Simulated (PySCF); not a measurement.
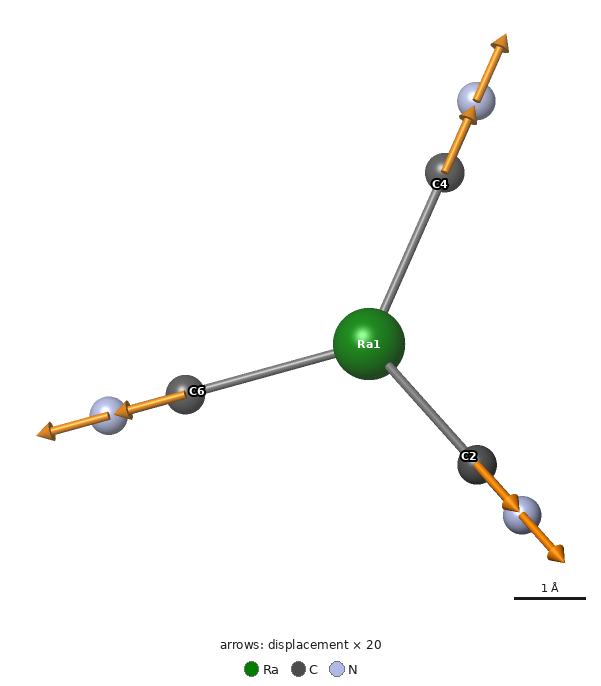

A relaxation of RaC3N3 (charge −1). The starting structure is drawn; orange arrows show the displacements, 20 times their true length. The two geometries are superimposed by the best rigid fit.

The picture is a ball-and-stick view, seen at a tilt.

Theory: RKS PBE0, Ra CRENBL with ECP78, C def2-SVP, N def2-SVP; non-relativistic Hamiltonian with scalar-relativistic core potentials; density fitting in PySCF. Set-up: symmetry kept (D3h).

Question: What happened in the run?

Answer: After 4 geometry steps the energy has fallen by 0.56 kcal/mol. Largest force component: 0.26 eV/Å at the start, 0.00037 eV/Å at the end. The largest moves after the best rigid fit, 0.056 Å, are those of C and N atoms. By element the largest moves are N 0.056 Å, C 0.055 Å. Ra stays in place. Some distances before and after: C–Ra 2.802 → 2.858 Å.

Limits of the set-up: the basis has no diffuse functions, which an anion needs.

Cost: the PySCF run behind this (7 atoms in its input) took 17 s (wall time) on 2 threads of Arm Neoverse V2. The host was shared with other jobs.
